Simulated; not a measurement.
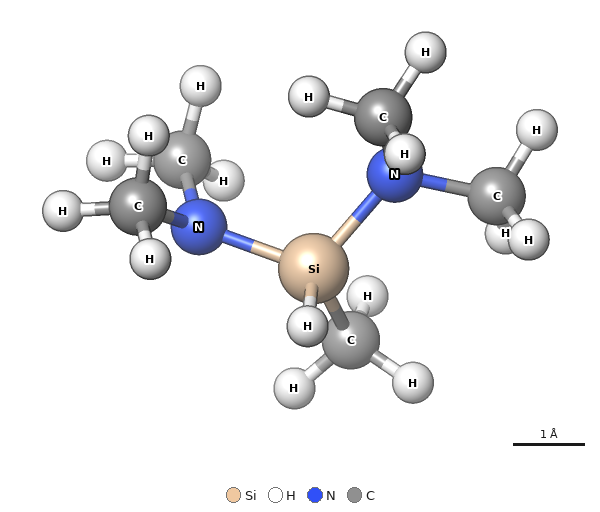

*The starting structure (ball-and-stick view, seen at a tilt).*

Bond lengths as drawn: C–H 1.10 to 1.11 Å, C–N 1.49 to 1.50 Å, C–Si 1.88 Å, H–Si 1.45 Å and N–Si 1.76 to 1.78 Å.

## Molecular dynamics of C5H16N2Si (part 1 of 6)

The run: molecular dynamics of C5H16N2Si. Method and program: RKS B3LYP/STO-3G.

It belongs to a series of runs on one base structure; here: dynamics from the start.

## Output
```
Engine: dft, x86_64-unknown-linux-gnu
Functional definition: B3LYP
  parameter a0 = 0.2
  parameter ax = 0.72
  parameter ac = 0.81
  exchange = (1 - a0 - ax)*slater_x + ax*b88_x + a0*exact_x
  correlation = (1 - ac)*vwn_rpa_c + ac*lyp_c
897 factors; integrals over basis functions are off by at most 1.4e-5 eV
mean field evaluation 1: about -16108.5797 eV, gradient 2.6e1 eV
mean field evaluation 2: about -16108.8014 eV, gradient 2.6e1 eV
mean field evaluation 4: about -16110.6145 eV, gradient 5.0e-1 eV
mean field evaluation 8: about -16110.4864 eV, gradient 3.2e-2 eV
mean field -16110.48641294 eV, -592.0494555957 hartree, gradient 6.7e-5 eV, S^2 0.000000; 0 other end points of the search recorded, 0 dependent functions left out
the calculation of the forces begins
reference -16110.48668024 eV, -592.0494654187 hartree; 37, 37 occupied and 23, 23 virtual orbitals, 897 factors
md step     0: t =     0.00 fs  T =   287.5 K  F+E_penalty+E_count = -16110.48641294 eV  E_kin = 0.891894 eV  (22 SCF iters)
these checks for a lower state are left out or cut short: starts, cluster_reference, orbital_swaps, neighbouring_geometries, increment
897 factors; integrals over basis functions are off by at most 1.4e-5 eV
mean field evaluation 16: about -16110.5851 eV, gradient 2.1e-3 eV
mean field -16110.45957364 eV, -592.0484692695 hartree, gradient 1.8e-5 eV, S^2 0.000000; 0 other end points of the search recorded, 0 dependent functions left out
the calculation of the forces begins
reference -16110.45984072 eV, -592.0484790846 hartree; 37, 37 occupied and 23, 23 virtual orbitals, 897 factors
md step     1: t =     0.50 fs  T =   281.5 K  F+E_penalty+E_count = -16110.45957364 eV  E_kin = 0.873239 eV  (25 SCF iters)
[... from here on the SCF iterations and repeated set-up lines of each step are left out, up to the last step ...]
md step     2: t =     1.00 fs  T =   255.5 K  F+E_penalty+E_count = -16110.38575636 eV  E_kin = 0.792480 eV  (25 SCF iters)
md step     3: t =     1.50 fs  T =   226.0 K  F+E_penalty+E_count = -16110.28670195 eV  E_kin = 0.701045 eV  (25 SCF iters)
md step     4: t =     2.00 fs  T =   196.7 K  F+E_penalty+E_count = -16110.19130802 eV  E_kin = 0.610116 eV  (25 SCF iters)
md step     5: t =     2.50 fs  T =   174.1 K  F+E_penalty+E_count = -16110.12710414 eV  E_kin = 0.540111 eV  (25 SCF iters)
md step     6: t =     3.00 fs  T =   164.1 K  F+E_penalty+E_count = -16110.10615859 eV  E_kin = 0.509028 eV  (25 SCF iters)
md step     7: t =     3.50 fs  T =   164.5 K  F+E_penalty+E_count = -16110.11837370 eV  E_kin = 0.510454 eV  (25 SCF iters)
md step     8: t =     4.00 fs  T =   174.2 K  F+E_penalty+E_count = -16110.14063243 eV  E_kin = 0.540420 eV  (25 SCF iters)
md step     9: t =     4.50 fs  T =   178.5 K  F+E_penalty+E_count = -16110.14985568 eV  E_kin = 0.553902 eV  (25 SCF iters)
md step    10: t =     5.00 fs  T =   172.7 K  F+E_penalty+E_count = -16110.13145972 eV  E_kin = 0.535704 eV  (25 SCF iters)
md step    11: t =     5.50 fs  T =   157.3 K  F+E_penalty+E_count = -16110.08512663 eV  E_kin = 0.487840 eV  (25 SCF iters)
md step    12: t =     6.00 fs  T =   138.2 K  F+E_penalty+E_count = -16110.02464635 eV  E_kin = 0.428795 eV  (25 SCF iters)
md step    13: t =     6.50 fs  T =   122.4 K  F+E_penalty+E_count = -16109.96898752 eV  E_kin = 0.379781 eV  (25 SCF iters)
md step    14: t =     7.00 fs  T =   111.1 K  F+E_penalty+E_count = -16109.93520339 eV  E_kin = 0.344584 eV  (20 SCF iters)
md step    15: t =     7.50 fs  T =   111.7 K  F+E_penalty+E_count = -16109.93547601 eV  E_kin = 0.346660 eV  (20 SCF iters)
md step    16: t =     8.00 fs  T =   124.1 K  F+E_penalty+E_count = -16109.97109403 eV  E_kin = 0.384835 eV  (20 SCF iters)
md step    17: t =     8.50 fs  T =   142.4 K  F+E_penalty+E_count = -16110.03100481 eV  E_kin = 0.441617 eV  (25 SCF iters)
md step    18: t =     9.00 fs  T =   164.0 K  F+E_penalty+E_count = -16110.09729289 eV  E_kin = 0.508701 eV  (24 SCF iters)
md step    19: t =     9.50 fs  T =   182.3 K  F+E_penalty+E_count = -16110.15040456 eV  E_kin = 0.565676 eV  (25 SCF iters)
md step    20: t =    10.00 fs  T =   191.2 K  F+E_penalty+E_count = -16110.17456373 eV  E_kin = 0.593060 eV  (25 SCF iters)
md step    21: t =    10.50 fs  T =   188.7 K  F+E_penalty+E_count = -16110.16233825 eV  E_kin = 0.585450 eV  (25 SCF iters)
md step    22: t =    11.00 fs  T =   174.1 K  F+E_penalty+E_count = -16110.11837829 eV  E_kin = 0.539958 eV  (25 SCF iters)
md step    23: t =    11.50 fs  T =   157.5 K  F+E_penalty+E_count = -16110.05956861 eV  E_kin = 0.488667 eV  (25 SCF iters)
md step    24: t =    12.00 fs  T =   140.1 K  F+E_penalty+E_count = -16110.00900060 eV  E_kin = 0.434729 eV  (25 SCF iters)
md step    25: t =    12.50 fs  T =   132.5 K  F+E_penalty+E_count = -16109.98593007 eV  E_kin = 0.410929 eV  (25 SCF iters)
md step    26: t =    13.00 fs  T =   135.2 K  F+E_penalty+E_count = -16109.99573704 eV  E_kin = 0.419434 eV  (25 SCF iters)
md step    27: t =    13.50 fs  T =   145.0 K  F+E_penalty+E_count = -16110.02724838 eV  E_kin = 0.449888 eV  (25 SCF iters)
md step    28: t =    14.00 fs  T =   156.3 K  F+E_penalty+E_count = -16110.05878386 eV  E_kin = 0.484824 eV  (25 SCF iters)
md step    29: t =    14.50 fs  T =   158.5 K  F+E_penalty+E_count = -16110.07022876 eV  E_kin = 0.491787 eV  (25 SCF iters)
md step    30: t =    15.00 fs  T =   152.6 K  F+E_penalty+E_count = -16110.05467159 eV  E_kin = 0.473499 eV  (25 SCF iters)
md step    31: t =    15.50 fs  T =   142.6 K  F+E_penalty+E_count = -16110.01807403 eV  E_kin = 0.442352 eV  (25 SCF iters)
md step    32: t =    16.00 fs  T =   130.6 K  F+E_penalty+E_count = -16109.97536637 eV  E_kin = 0.405070 eV  (25 SCF iters)
md step    33: t =    16.50 fs  T =   122.4 K  F+E_penalty+E_count = -16109.94444742 eV  E_kin = 0.379661 eV  (25 SCF iters)
md step    34: t =    17.00 fs  T =   118.5 K  F+E_penalty+E_count = -16109.93741509 eV  E_kin = 0.367516 eV  (20 SCF iters)
md step    35: t =    17.50 fs  T =   125.3 K  F+E_penalty+E_count = -16109.95820527 eV  E_kin = 0.388568 eV  (20 SCF iters)
md step    36: t =    18.00 fs  T =   135.7 K  F+E_penalty+E_count = -16110.00257524 eV  E_kin = 0.420951 eV  (19 SCF iters)
md step    37: t =    18.50 fs  T =   151.8 K  F+E_penalty+E_count = -16110.05813493 eV  E_kin = 0.471060 eV  (25 SCF iters)
md step    38: t =    19.00 fs  T =   169.3 K  F+E_penalty+E_count = -16110.10964131 eV  E_kin = 0.525259 eV  (24 SCF iters)
md step    39: t =    19.50 fs  T =   180.1 K  F+E_penalty+E_count = -16110.14261296 eV  E_kin = 0.558810 eV  (25 SCF iters)
md step    40: t =    20.00 fs  T =   184.4 K  F+E_penalty+E_count = -16110.14680817 eV  E_kin = 0.572200 eV  (25 SCF iters)
md step    41: t =    20.50 fs  T =   176.2 K  F+E_penalty+E_count = -16110.11930933 eV  E_kin = 0.546692 eV  (25 SCF iters)
md step    42: t =    21.00 fs  T =   158.8 K  F+E_penalty+E_count = -16110.06602717 eV  E_kin = 0.492685 eV  (25 SCF iters)
md step    43: t =    21.50 fs  T =   139.1 K  F+E_penalty+E_count = -16110.00063654 eV  E_kin = 0.431475 eV  (25 SCF iters)
md step    44: t =    22.00 fs  T =   121.3 K  F+E_penalty+E_count = -16109.94293167 eV  E_kin = 0.376375 eV  (25 SCF iters)
md step    45: t =    22.50 fs  T =   111.3 K  F+E_penalty+E_count = -16109.90981220 eV  E_kin = 0.345209 eV  (25 SCF iters)
md step    46: t =    23.00 fs  T =   111.7 K  F+E_penalty+E_count = -16109.90802751 eV  E_kin = 0.346646 eV  (20 SCF iters)
md step    47: t =    23.50 fs  T =   120.5 K  F+E_penalty+E_count = -16109.93305712 eV  E_kin = 0.373774 eV  (25 SCF iters)
md step    48: t =    24.00 fs  T =   132.6 K  F+E_penalty+E_count = -16109.96885873 eV  E_kin = 0.411307 eV  (25 SCF iters)
md step    49: t =    24.50 fs  T =   140.0 K  F+E_penalty+E_count = -16109.99710367 eV  E_kin = 0.434399 eV  (25 SCF iters)
md step    50: t =    25.00 fs  T =   141.4 K  F+E_penalty+E_count = -16110.00603699 eV  E_kin = 0.438620 eV  (25 SCF iters)
md step    51: t =    25.50 fs  T =   139.9 K  F+E_penalty+E_count = -16109.99553549 eV  E_kin = 0.433900 eV  (25 SCF iters)
md step    52: t =    26.00 fs  T =   131.5 K  F+E_penalty+E_count = -16109.97308040 eV  E_kin = 0.407975 eV  (25 SCF iters)
md step    53: t =    26.50 fs  T =   124.7 K  F+E_penalty+E_count = -16109.95030689 eV  E_kin = 0.386954 eV  (25 SCF iters)
md step    54: t =    27.00 fs  T =   120.9 K  F+E_penalty+E_count = -16109.93844784 eV  E_kin = 0.375142 eV  (25 SCF iters)
md step    55: t =    27.50 fs  T =   125.1 K  F+E_penalty+E_count = -16109.94383930 eV  E_kin = 0.388082 eV  (25 SCF iters)
md step    56: t =    28.00 fs  T =   132.7 K  F+E_penalty+E_count = -16109.96586126 eV  E_kin = 0.411805 eV  (25 SCF iters)
md step    57: t =    28.50 fs  T =   146.1 K  F+E_penalty+E_count = -16109.99987382 eV  E_kin = 0.453392 eV  (25 SCF iters)
md step    58: t =    29.00 fs  T =   158.9 K  F+E_penalty+E_count = -16110.03859209 eV  E_kin = 0.493057 eV  (24 SCF iters)
md step    59: t =    29.50 fs  T =   167.2 K  F+E_penalty+E_count = -16110.07319701 eV  E_kin = 0.518754 eV  (25 SCF iters)
md step    60: t =    30.00 fs  T =   174.3 K  F+E_penalty+E_count = -16110.09568672 eV  E_kin = 0.540618 eV  (25 SCF iters)
md step    61: t =    30.50 fs  T =   173.7 K  F+E_penalty+E_count = -16110.09968222 eV  E_kin = 0.538966 eV  (25 SCF iters)
md step    62: t =    31.00 fs  T =   170.0 K  F+E_penalty+E_count = -16110.08320945 eV  E_kin = 0.527234 eV  (25 SCF iters)
md step    63: t =    31.50 fs  T =   158.5 K  F+E_penalty+E_count = -16110.04942455 eV  E_kin = 0.491600 eV  (25 SCF iters)
md step    64: t =    32.00 fs  T =   144.9 K  F+E_penalty+E_count = -16110.00587752 eV  E_kin = 0.449555 eV  (25 SCF iters)
md step    65: t =    32.50 fs  T =   131.5 K  F+E_penalty+E_count = -16109.96172177 eV  E_kin = 0.407875 eV  (25 SCF iters)
md step    66: t =    33.00 fs  T =   119.7 K  F+E_penalty+E_count = -16109.92589360 eV  E_kin = 0.371442 eV  (25 SCF iters)
md step    67: t =    33.50 fs  T =   111.9 K  F+E_penalty+E_count = -16109.90409187 eV  E_kin = 0.347116 eV  (25 SCF iters)
md step    68: t =    34.00 fs  T =   108.2 K  F+E_penalty+E_count = -16109.89674480 eV  E_kin = 0.335516 eV  (25 SCF iters)
md step    69: t =    34.50 fs  T =   106.7 K  F+E_penalty+E_count = -16109.89651563 eV  E_kin = 0.331062 eV  (25 SCF iters)
md step    70: t =    35.00 fs  T =   107.7 K  F+E_penalty+E_count = -16109.89727096 eV  E_kin = 0.334116 eV  (25 SCF iters)
md step    71: t =    35.50 fs  T =   108.5 K  F+E_penalty+E_count = -16109.89840849 eV  E_kin = 0.336598 eV  (25 SCF iters)
md step    72: t =    36.00 fs  T =   111.4 K  F+E_penalty+E_count = -16109.90057076 eV  E_kin = 0.345468 eV  (25 SCF iters)
md step    73: t =    36.50 fs  T =   113.6 K  F+E_penalty+E_count = -16109.90507597 eV  E_kin = 0.352547 eV  (25 SCF iters)
md step    74: t =    37.00 fs  T =   117.6 K  F+E_penalty+E_count = -16109.91350234 eV  E_kin = 0.364932 eV  (25 SCF iters)
md step    75: t =    37.50 fs  T =   119.8 K  F+E_penalty+E_count = -16109.92543438 eV  E_kin = 0.371777 eV  (25 SCF iters)
md step    76: t =    38.00 fs  T =   124.0 K  F+E_penalty+E_count = -16109.93955755 eV  E_kin = 0.384585 eV  (25 SCF iters)
md step    77: t =    38.50 fs  T =   130.6 K  F+E_penalty+E_count = -16109.95369957 eV  E_kin = 0.405017 eV  (25 SCF iters)
md step    78: t =    39.00 fs  T =   134.0 K  F+E_penalty+E_count = -16109.96574486 eV  E_kin = 0.415636 eV  (24 SCF iters)
md step    79: t =    39.50 fs  T =   140.2 K  F+E_penalty+E_count = -16109.97560355 eV  E_kin = 0.434850 eV  (25 SCF iters)
md step    80: t =    40.00 fs  T =   143.2 K  F+E_penalty+E_count = -16109.98192101 eV  E_kin = 0.444322 eV  (25 SCF iters)
md step    81: t =    40.50 fs  T =   144.4 K  F+E_penalty+E_count = -16109.98168862 eV  E_kin = 0.448024 eV  (25 SCF iters)
md step    82: t =    41.00 fs  T =   141.1 K  F+E_penalty+E_count = -16109.97327433 eV  E_kin = 0.437634 eV  (25 SCF iters)
md step    83: t =    41.50 fs  T =   134.7 K  F+E_penalty+E_count = -16109.95609099 eV  E_kin = 0.417974 eV  (25 SCF iters)
md step    84: t =    42.00 fs  T =   127.5 K  F+E_penalty+E_count = -16109.93354229 eV  E_kin = 0.395441 eV  (25 SCF iters)
md step    85: t =    42.50 fs  T =   120.1 K  F+E_penalty+E_count = -16109.91114719 eV  E_kin = 0.372636 eV  (25 SCF iters)
md step    86: t =    43.00 fs  T =   116.5 K  F+E_penalty+E_count = -16109.89453769 eV  E_kin = 0.361371 eV  (25 SCF iters)
md step    87: t =    43.50 fs  T =   114.3 K  F+E_penalty+E_count = -16109.88768852 eV  E_kin = 0.354557 eV  (25 SCF iters)
md step    88: t =    44.00 fs  T =   114.3 K  F+E_penalty+E_count = -16109.89253258 eV  E_kin = 0.354464 eV  (25 SCF iters)
md step    89: t =    44.50 fs  T =   119.0 K  F+E_penalty+E_count = -16109.90778137 eV  E_kin = 0.369211 eV  (25 SCF iters)
md step    90: t =    45.00 fs  T =   125.4 K  F+E_penalty+E_count = -16109.92721600 eV  E_kin = 0.389089 eV  (25 SCF iters)
md step    91: t =    45.50 fs  T =   133.3 K  F+E_penalty+E_count = -16109.94690205 eV  E_kin = 0.413628 eV  (25 SCF iters)
md step    92: t =    46.00 fs  T =   138.4 K  F+E_penalty+E_count = -16109.96366926 eV  E_kin = 0.429504 eV  (25 SCF iters)
md step    93: t =    46.50 fs  T =   140.4 K  F+E_penalty+E_count = -16109.97389417 eV  E_kin = 0.435668 eV  (26 SCF iters)
md step    94: t =    47.00 fs  T =   141.3 K  F+E_penalty+E_count = -16109.97744369 eV  E_kin = 0.438306 eV  (25 SCF iters)
md step    95: t =    47.50 fs  T =   141.6 K  F+E_penalty+E_count = -16109.97625021 eV  E_kin = 0.439124 eV  (25 SCF iters)
md step    96: t =    48.00 fs  T =   140.0 K  F+E_penalty+E_count = -16109.97532471 eV  E_kin = 0.434239 eV  (25 SCF iters)
md step    97: t =    48.50 fs  T =   141.7 K  F+E_penalty+E_count = -16109.97977458 eV  E_kin = 0.439679 eV  (20 SCF iters)
md step    98: t =    49.00 fs  T =   144.2 K  F+E_penalty+E_count = -16109.99195641 eV  E_kin = 0.447384 eV  (24 SCF iters)
md step    99: t =    49.50 fs  T =   153.4 K  F+E_penalty+E_count = -16110.01358712 eV  E_kin = 0.475740 eV  (25 SCF iters)
md step   100: t =    50.00 fs  T =   164.6 K  F+E_penalty+E_count = -16110.04172620 eV  E_kin = 0.510754 eV  (25 SCF iters)
md step   101: t =    50.50 fs  T =   174.6 K  F+E_penalty+E_count = -16110.07011118 eV  E_kin = 0.541715 eV  (25 SCF iters)
md step   102: t =    51.00 fs  T =   181.3 K  F+E_penalty+E_count = -16110.09047060 eV  E_kin = 0.562536 eV  (25 SCF iters)
md step   103: t =    51.50 fs  T =   184.8 K  F+E_penalty+E_count = -16110.09467158 eV  E_kin = 0.573208 eV  (25 SCF iters)
md step   104: t =    52.00 fs  T =   181.3 K  F+E_penalty+E_count = -16110.07880245 eV  E_kin = 0.562338 eV  (25 SCF iters)
md step   105: t =    52.50 fs  T =   169.2 K  F+E_penalty+E_count = -16110.04564587 eV  E_kin = 0.524997 eV  (25 SCF iters)
md step   106: t =    53.00 fs  T =   155.9 K  F+E_penalty+E_count = -16110.00484580 eV  E_kin = 0.483666 eV  (25 SCF iters)
md step   107: t =    53.50 fs  T =   147.2 K  F+E_penalty+E_count = -16109.96837139 eV  E_kin = 0.456505 eV  (25 SCF iters)
md step   108: t =    54.00 fs  T =   142.2 K  F+E_penalty+E_count = -16109.94749723 eV  E_kin = 0.441206 eV  (25 SCF iters)
md step   109: t =    54.50 fs  T =   142.3 K  F+E_penalty+E_count = -16109.95033078 eV  E_kin = 0.441538 eV  (25 SCF iters)
md step   110: t =    55.00 fs  T =   152.3 K  F+E_penalty+E_count = -16109.97770117 eV  E_kin = 0.472322 eV  (25 SCF iters)
md step   111: t =    55.50 fs  T =   167.5 K  F+E_penalty+E_count = -16110.02389495 eV  E_kin = 0.519529 eV  (25 SCF iters)
md step   112: t =    56.00 fs  T =   184.0 K  F+E_penalty+E_count = -16110.07742011 eV  E_kin = 0.570688 eV  (25 SCF iters)
md step   113: t =    56.50 fs  T =   198.1 K  F+E_penalty+E_count = -16110.12459944 eV  E_kin = 0.614459 eV  (25 SCF iters)
md step   114: t =    57.00 fs  T =   208.5 K  F+E_penalty+E_count = -16110.15404744 eV  E_kin = 0.646675 eV  (25 SCF iters)
md step   115: t =    57.50 fs  T =   208.7 K  F+E_penalty+E_count = -16110.15980606 eV  E_kin = 0.647561 eV  (25 SCF iters)
md step   116: t =    58.00 fs  T =   210.1 K  F+E_penalty+E_count = -16110.14353608 eV  E_kin = 0.651693 eV  (25 SCF iters)
md step   117: t =    58.50 fs  T =   204.2 K  F+E_penalty+E_count = -16110.11220801 eV  E_kin = 0.633478 eV  (25 SCF iters)
md step   118: t =    59.00 fs  T =   192.4 K  F+E_penalty+E_count = -16110.07611667 eV  E_kin = 0.596990 eV  (24 SCF iters)
md step   119: t =    59.50 fs  T =   183.6 K  F+E_penalty+E_count = -16110.04569351 eV  E_kin = 0.569599 eV  (25 SCF iters)
md step   120: t =    60.00 fs  T =   178.8 K  F+E_penalty+E_count = -16110.02737550 eV  E_kin = 0.554773 eV  (25 SCF iters)
md step   121: t =    60.50 fs  T =   176.9 K  F+E_penalty+E_count = -16110.02193103 eV  E_kin = 0.548923 eV  (25 SCF iters)
md step   122: t =    61.00 fs  T =   176.6 K  F+E_penalty+E_count = -16110.02514692 eV  E_kin = 0.547963 eV  (25 SCF iters)
md step   123: t =    61.50 fs  T =   176.6 K  F+E_penalty+E_count = -16110.02866026 eV  E_kin = 0.547912 eV  (25 SCF iters)
md step   124: t =    62.00 fs  T =   171.6 K  F+E_penalty+E_count = -16110.02290048 eV  E_kin = 0.532255 eV  (25 SCF iters)
md step   125: t =    62.50 fs  T =   163.8 K  F+E_penalty+E_count = -16110.00230928 eV  E_kin = 0.508287 eV  (25 SCF iters)
md step   126: t =    63.00 fs  T =   151.0 K  F+E_penalty+E_count = -16109.96666674 eV  E_kin = 0.468449 eV  (25 SCF iters)
md step   127: t =    63.50 fs  T =   136.4 K  F+E_penalty+E_count = -16109.92231778 eV  E_kin = 0.423005 eV  (25 SCF iters)
md step   128: t =    64.00 fs  T =   126.1 K  F+E_penalty+E_count = -16109.88292212 eV  E_kin = 0.391230 eV  (25 SCF iters)
md step   129: t =    64.50 fs  T =   119.5 K  F+E_penalty+E_count = -16109.85919421 eV  E_kin = 0.370595 eV  (25 SCF iters)
md step   130: t =    65.00 fs  T =   118.6 K  F+E_penalty+E_count = -16109.85729193 eV  E_kin = 0.367968 eV  (25 SCF iters)
md step   131: t =    65.50 fs  T =   125.4 K  F+E_penalty+E_count = -16109.87909134 eV  E_kin = 0.388948 eV  (25 SCF iters)
md step   132: t =    66.00 fs  T =   138.5 K  F+E_penalty+E_count = -16109.91685738 eV  E_kin = 0.429531 eV  (25 SCF iters)
md step   133: t =    66.50 fs  T =   152.6 K  F+E_penalty+E_count = -16109.95847962 eV  E_kin = 0.473471 eV  (25 SCF iters)
md step   134: t =    67.00 fs  T =   164.1 K  F+E_penalty+E_count = -16109.99237830 eV  E_kin = 0.508971 eV  (25 SCF iters)
md step   135: t =    67.50 fs  T =   169.1 K  F+E_penalty+E_count = -16110.01151484 eV  E_kin = 0.524483 eV  (25 SCF iters)
md step   136: t =    68.00 fs  T =   170.4 K  F+E_penalty+E_count = -16110.01679748 eV  E_kin = 0.528611 eV  (25 SCF iters)
md step   137: t =    68.50 fs  T =   169.8 K  F+E_penalty+E_count = -16110.01339540 eV  E_kin = 0.526621 eV  (25 SCF iters)
md step   138: t =    69.00 fs  T =   167.5 K  F+E_penalty+E_count = -16110.00736736 eV  E_kin = 0.519637 eV  (24 SCF iters)
md step   139: t =    69.50 fs  T =   167.9 K  F+E_penalty+E_count = -16110.00551698 eV  E_kin = 0.520962 eV  (25 SCF iters)
md step   140: t =    70.00 fs  T =   170.3 K  F+E_penalty+E_count = -16110.01302207 eV  E_kin = 0.528444 eV  (25 SCF iters)
md step   141: t =    70.50 fs  T =   175.6 K  F+E_penalty+E_count = -16110.03151771 eV  E_kin = 0.544899 eV  (25 SCF iters)
md step   142: t =    71.00 fs  T =   184.3 K  F+E_penalty+E_count = -16110.05626728 eV  E_kin = 0.571647 eV  (25 SCF iters)
md step   143: t =    71.50 fs  T =   194.1 K  F+E_penalty+E_count = -16110.07806513 eV  E_kin = 0.602164 eV  (25 SCF iters)
md step   144: t =    72.00 fs  T =   199.3 K  F+E_penalty+E_count = -16110.08786816 eV  E_kin = 0.618291 eV  (25 SCF iters)
md step   145: t =    72.50 fs  T =   198.2 K  F+E_penalty+E_count = -16110.07901822 eV  E_kin = 0.614876 eV  (25 SCF iters)
md step   146: t =    73.00 fs  T =   189.4 K  F+E_penalty+E_count = -16110.05004110 eV  E_kin = 0.587583 eV  (25 SCF iters)
md step   147: t =    73.50 fs  T =   176.1 K  F+E_penalty+E_count = -16110.00800054 eV  E_kin = 0.546162 eV  (25 SCF iters)
md step   148: t =    74.00 fs  T =   163.1 K  F+E_penalty+E_count = -16109.96669157 eV  E_kin = 0.506071 eV  (25 SCF iters)
md step   149: t =    74.50 fs  T =   155.7 K  F+E_penalty+E_count = -16109.93969747 eV  E_kin = 0.482893 eV  (25 SCF iters)
md step   150: t =    75.00 fs  T =   156.6 K  F+E_penalty+E_count = -16109.93844501 eV  E_kin = 0.485867 eV  (25 SCF iters)
md step   151: t =    75.50 fs  T =   165.0 K  F+E_penalty+E_count = -16109.96608233 eV  E_kin = 0.511832 eV  (25 SCF iters)
md step   152: t =    76.00 fs  T =   180.7 K  F+E_penalty+E_count = -16110.01494523 eV  E_kin = 0.560705 eV  (25 SCF iters)
md step   153: t =    76.50 fs  T =   198.1 K  F+E_penalty+E_count = -16110.06968119 eV  E_kin = 0.614613 eV  (25 SCF iters)
md step   154: t =    77.00 fs  T =   212.4 K  F+E_penalty+E_count = -16110.11391786 eV  E_kin = 0.658820 eV  (25 SCF iters)
md step   155: t =    77.50 fs  T =   217.8 K  F+E_penalty+E_count = -16110.13465872 eV  E_kin = 0.675815 eV  (25 SCF iters)
md step   156: t =    78.00 fs  T =   217.5 K  F+E_penalty+E_count = -16110.12698317 eV  E_kin = 0.674745 eV  (25 SCF iters)
md step   157: t =    78.50 fs  T =   208.0 K  F+E_penalty+E_count = -16110.09578262 eV  E_kin = 0.645291 eV  (25 SCF iters)
```

The B3LYP/STO-3G dynamics run behind this (24 atoms in its input) needed 20 min of wall time on one thread of AMD EPYC 9R45 (Zen 5), with a peak memory of 0.19 GiB. Command: `dft run input.yaml --threads 1 --pin off --max-ram 2048MiB --backend cpu --events-out ev --progress --plain --runs-dir out`. The host was shared, so the time is rough. The program was a development build.
